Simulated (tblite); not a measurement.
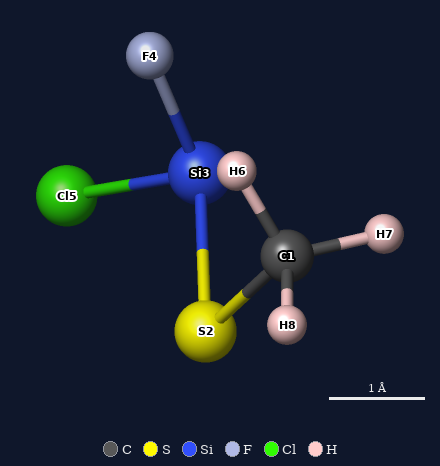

Figure 1. The structure as given in the input (ball-and-stick view, seen at an oblique angle; atoms are numbered from 1 in the order of the input).

Dissociation calculation of CH3ClFSSi

CH3ClFSSi, multiplicity 2, SMILES CS[Si](F)Cl, computed with GFN1-xTB, R-SCC (tblite 0.8.0).

The geometry comes from this level: GFN2-xTB.

### The input (script.py)
```python
import json
import numpy as np
from tblite.interface import Calculator
from tblite.interface import symbols_to_numbers

geometry = """
C     -0.976800    -0.990780     0.076580
S     -0.083690    -0.094220    -1.231300
Si     1.491050     0.793980    -0.045820
F      0.702440     1.427960     1.228510
Cl     2.340220     2.362730    -0.967480
H     -1.255390    -0.306040     0.870400
H     -0.353480    -1.791220     0.459830
H     -1.864340    -1.402400    -0.390730
"""
lines = [l.split() for l in geometry.strip().splitlines()]
symbols = [l[0] for l in lines]
numbers = np.array(symbols_to_numbers(symbols))
positions = np.array([l[1:4] for l in lines], float) / 0.52917721

def run(atoms, charge, uhf):
    tb = Calculator("GFN1-xTB", numbers[atoms], positions[atoms], charge=charge, uhf=uhf)
    tb.set("verbosity", 0)
    return tb.singlepoint()

result = run(list(range(len(numbers))), 0, 1)
a, b = [0, 1, 2, 3, 4, 5, 7], [6]  # atoms on either side of the bond
channels = [[0, 0, 0, 1], [1, 1, -1, 0]]  # charge and unpaired electrons of a, then of b
print(f"whole molecule: E = {result.get('energy'):.8f} Eh")
print("fragment a:", " ".join(symbols[i] for i in a), "  fragment b:", " ".join(symbols[i] for i in b))
de = []
for qa, na, qb, nb in channels:
    ea, eb = run(a, qa, na).get("energy"), run(b, qb, nb).get("energy")
    de.append(float(ea + eb - result.get("energy")))
    print(f"a({qa:+d}, {na}) + b({qb:+d}, {nb}): E(a) = {ea:.6f}, E(b) = {eb:.6f} Eh, snapping energy {de[-1] * 2625.4996:.3f} kJ/mol")
out = {k: np.asarray(result.get(k)).tolist() for k in ("energy", "gradient", "charges", "dipole", "orbital-energies", "orbital-occupations")}
out.update(symbols=symbols, positions=(positions * 0.529177210903).tolist(), snap=de)
json.dump(out, open("results.json", "w"))
```

Machine: 1 thread of Intel Xeon @ 2.50GHz (Skylake/Cascade Lake), 189 GiB of memory available, shared host.

Command:
```bash
python script.py
```

### Output
```
whole molecule: E = -18.78773327 Eh
fragment a: C S Si F Cl H H   fragment b: H
a(+0, 0) + b(+0, 1): E(a) = -18.181311, E(b) = -0.401429 Eh, snapping energy 538.208 kJ/mol
a(+1, 1) + b(-1, 0): E(a) = -17.720785, E(b) = -0.567809 Eh, snapping energy 1310.489 kJ/mol
```

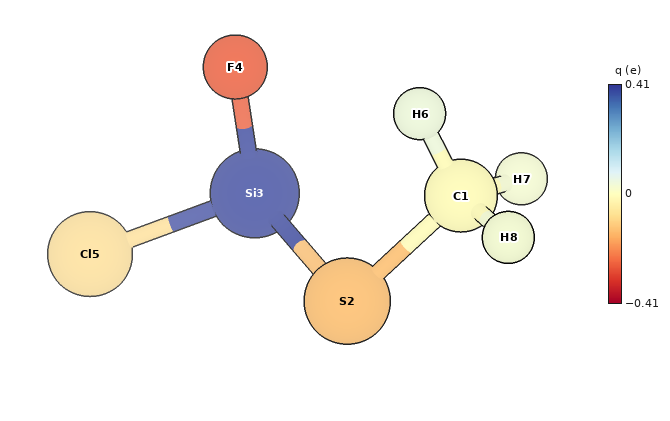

Figure 2. Mulliken charges, as the colour of each atom (ball-and-stick view, seen at a tilt; atoms are numbered from 1 in the order of the input). By element: C −0.01, S −0.13, Si +0.39, F −0.27, Cl −0.09 and H +0.03 to +0.04 e.

### Results in brief

| quantity | value |
| --- | --- |
| outcome | converged |
| total energy | −18.787733 hartree |
| basis functions | 41 |
| largest force | 0.754 eV/Å |
| dipole moment | 1.98 D |
| peak memory | 0.069 GiB |

The record of the run, not the program, notes: no spin polarisation.

The tblite run behind this (8 atoms in its input) took 0.44 s on one thread of Intel Xeon at 2.5 GHz (Skylake/Cascade Lake). The machine was shared with other jobs.
